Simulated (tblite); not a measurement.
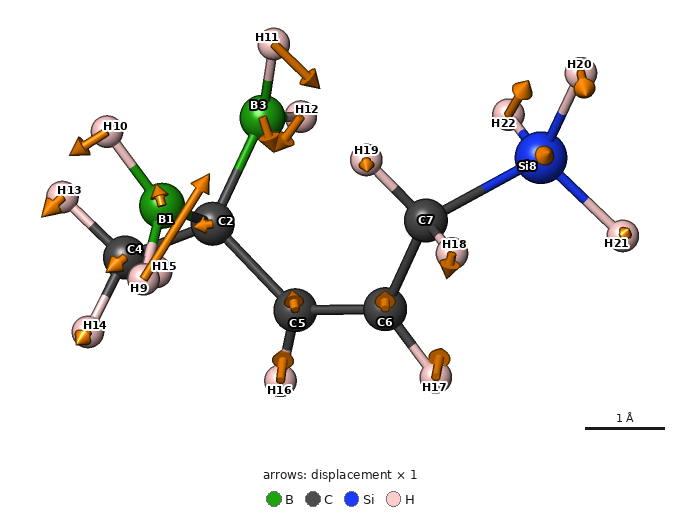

This is a relaxation of C$_{5}$H$_{14}$B$_{2}$Si. The starting structure is drawn; orange arrows show the displacements, at their true length. The two geometries are superimposed by the best rigid fit.

A ball-and-stick model, seen at a tilt.

Theory: tblite 0.8.0, GFN2-xTB geometry optimisation, gas phase. 

### Describe the change and its energy.

H9 moves most after the best rigid fit: 1.61 Å. Largest moves by element: H 1.61 Å, B 0.51 Å, C 0.37 Å, Si 0.35 Å. Some distances before and after: B3–C5 2.576 → 1.846 Å, B1–C2 1.611 → 1.536 Å, C7–Si8 1.869 → 1.914 Å, C6–C7 1.511 → 1.477 Å. Among the angles between lasting bonds that change: B3–C2–C5 110.9° → 72.6°, B1–C2–C5 109.3° → 124.0°, B1–C2–C4 108.1° → 114.9°. Among other motions, torsion angles change about C2–C5 by about 20°. The energy falls by 12.2 kcal/mol in 158 geometry steps. The run took 1.4 s on 1 thread of Arm Neoverse V1 (shared host).
